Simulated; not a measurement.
# C3H6OSi: what the fields show

Input

```
crystal:
  periodic: [false, false, false]
  atoms:
    - { symbol: C, position_ang: [-2.0079, 0.6961, 0.0747] }
    - { symbol: C, position_ang: [-0.9289, 0.1026, 0.1163] }
    - { symbol: C, position_ang: [0.1628, -0.547, 0.1671] }
    - { symbol: O, position_ang: [0.2239, -1.8125, 0.7055] }
    - { symbol: Si, position_ang: [1.759, 0.1859, -0.422] }
    - { symbol: H, position_ang: [-2.6884, 0.6879, -0.8169] }
    - { symbol: H, position_ang: [-2.353, 1.3687, 0.8912] }
    - { symbol: H, position_ang: [-0.7344, -2.0003, 0.9488] }
    - { symbol: H, position_ang: [2.0693, 1.4557, 0.3906] }
    - { symbol: H, position_ang: [2.9053, -0.7375, -0.2083] }
    - { symbol: H, position_ang: [1.6575, 0.5435, -1.8264] }
magnetization:
  spin_polarized: true
basis:
  gaussian: { orbitals: def2-SVP }
hamiltonian:
  xc: b3lyp
  dispersion: d4
relax:
  f_tol: 0.02
  max_steps: 40
output:
  orbitals: {}
```

Launched as:

```sh
dft run input.yaml --threads 2 --pin off --max-ram 3072MiB --backend cpu --events-out ev --progress --plain --runs-dir out
```

The fields are those of the run's last geometry, not of the input's.

The calculation used UKS B3LYP-D4/def2-SVP.

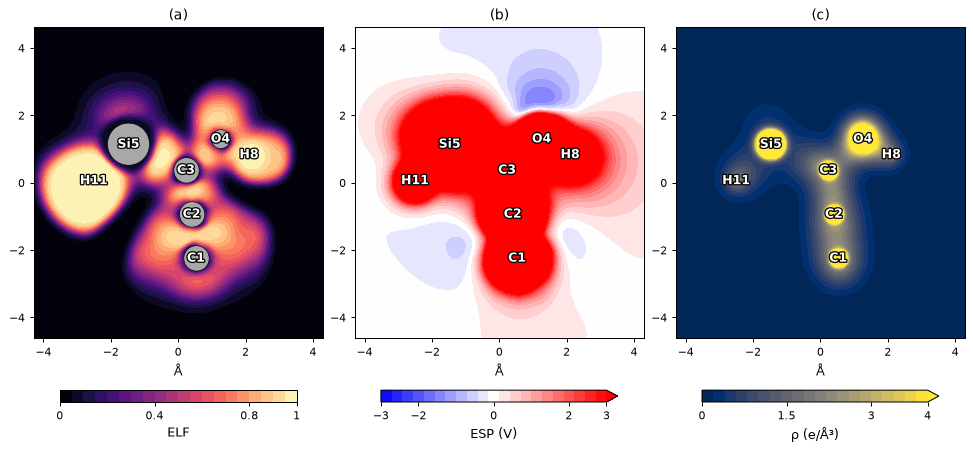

Figure 1. (a) electron localisation function; (b) electrostatic potential; (c) electron density on the plane of atoms O4, C3 and Si5. Grey discs cover the atomic cores in the ELF map.

**Interpret the plot.**

The section cuts through C, O, Si and H sites.
C–C (1.31 Å): the density is about 2.3 e/Å³ at the midpoint; the ELF peaks at about 0.90 between the atoms; a multiple bond.
C–O (1.38 Å): the density is about 2.2 e/Å³ at the midpoint, with its minimum of 1.9 e/Å³ about 0.5 Å from C; the ELF peaks at about 0.85 between the atoms; a shared but strongly polarised pair.
C–Si (1.89 Å): the density is about 0.94 e/Å³ at the midpoint; the ELF peaks at about 1 between the atoms: localised, covalent bonding.
O–H (0.97 Å): ρ at the midpoint is about 3.7 e/Å³; the ELF climbs to about 1 towards the hydrogen, as it does in any bond to H (an ordinary covalent bond to hydrogen).
Si–H (1.49 Å): ρ is about 0.77 e/Å³ halfway; the ELF climbs to about 1 towards the hydrogen.
The ELF also peaks beside O4, away from the bonds: lone-pair regions.
In this plane, outside the dense part of the molecule, the potential is most negative (−1.6 V) near O4.

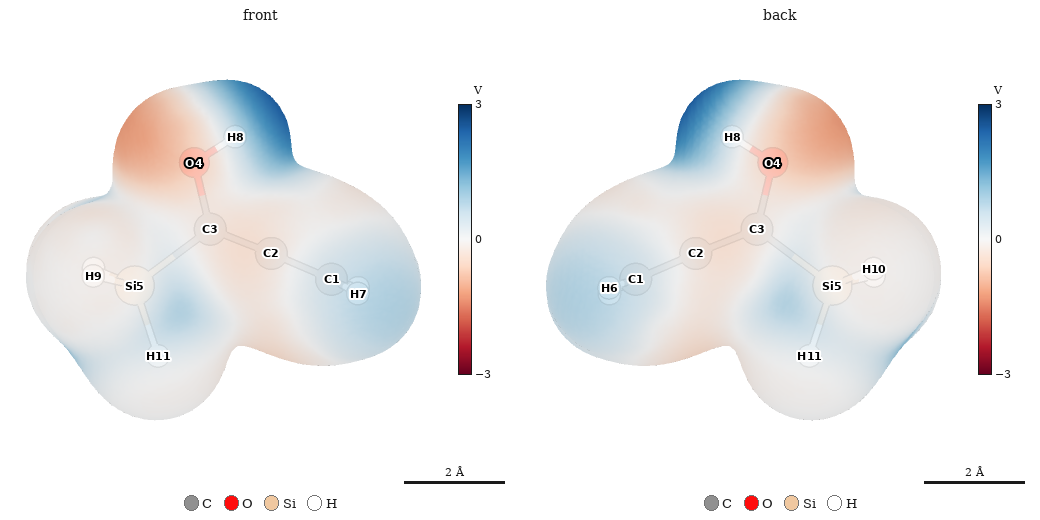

Figure 2. The electrostatic potential painted on the density surface at 0.002 e/bohr³, seen from the front and from behind; red is negative and blue positive.

**Describe the electrostatic potential map.**

The most negative region (about −1.2 V, or −28 kcal/mol for a unit charge) lies over O4, the most positive (about +2.4 V, or +55 kcal/mol for a unit charge) over H8. O4 is a likely acceptor of a hydrogen bond.

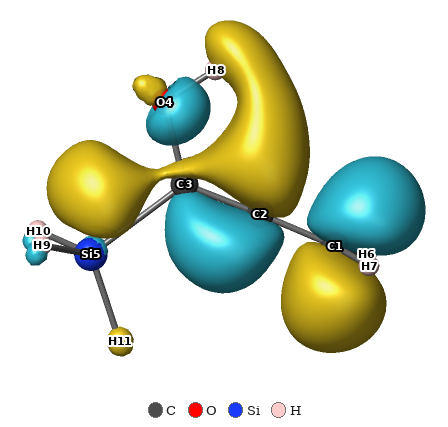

Figure 3. One frontier orbital at ±0.1 Å⁻³ᐟ² (yellow and cyan are the two phases), seen across its widest extent.

**Which orbital is it: HOMO or LUMO?**

The LUMO, at −0.55 eV. Its weight (Hirshfeld) is mainly on C1 (about 30 %), C2 (about 25 %), C3 (about 10 %), Si5 (about 10 %), O4 (about 10 %) and H8 (about 5 %).

Time and hardware: the B3LYP-D4/def2-SVP relaxation behind this (11 atoms in its input) took 2.9 min of wall time on 2 threads of Arm Neoverse N1, with a peak memory of 0.3 GiB. The host was shared, so the time is rough. The program was a development build.
